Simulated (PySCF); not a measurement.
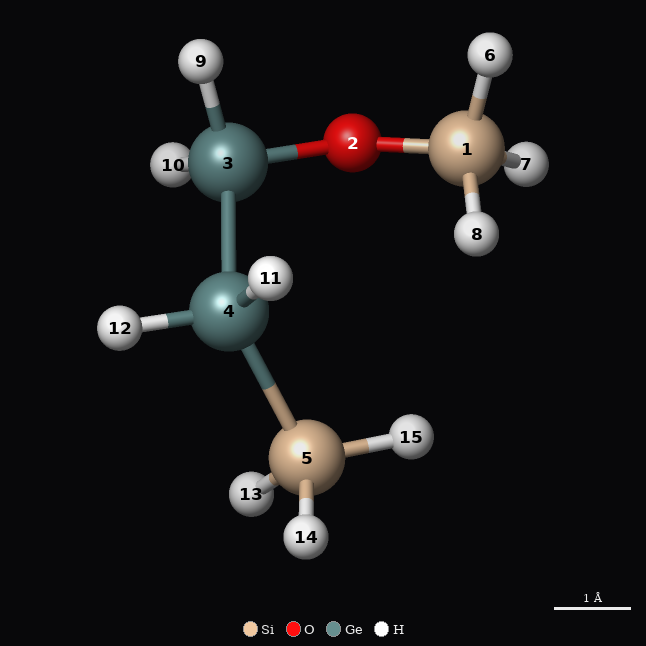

Orthographic view with a scale bar. The geometry was computed by an optimisation with GFN2-xTB. No frequency run is at hand to confirm it as a minimum.

Write Cartesian coordinates in Å in the frame of the picture: x to the right, y up, z towards the viewer, origin at the mean of the atomic positions.

```xyz
15
Ge2H10OSi2
Si   1.94   1.55  -0.45
O    0.42   1.62  -1.01
Ge  -1.23   1.36  -0.43
Ge  -1.21  -0.61   0.93
Si  -0.18  -2.56   0.09
H    2.25   2.79   0.26
H    2.73   1.34  -1.66
H    2.07   0.41   0.48
H   -1.59   2.70   0.21
H   -1.96   1.33  -1.76
H   -0.66  -0.18   2.28
H   -2.67  -0.84   1.32
H   -0.92  -3.04  -1.08
H   -0.19  -3.61   1.11
H    1.20  -2.28  -0.29
```

The run behind this (15 atoms in its input) took 3.9 min (wall time) on one thread of Arm Neoverse N1, with a peak memory of 1.2 GiB. The host was shared with other jobs.
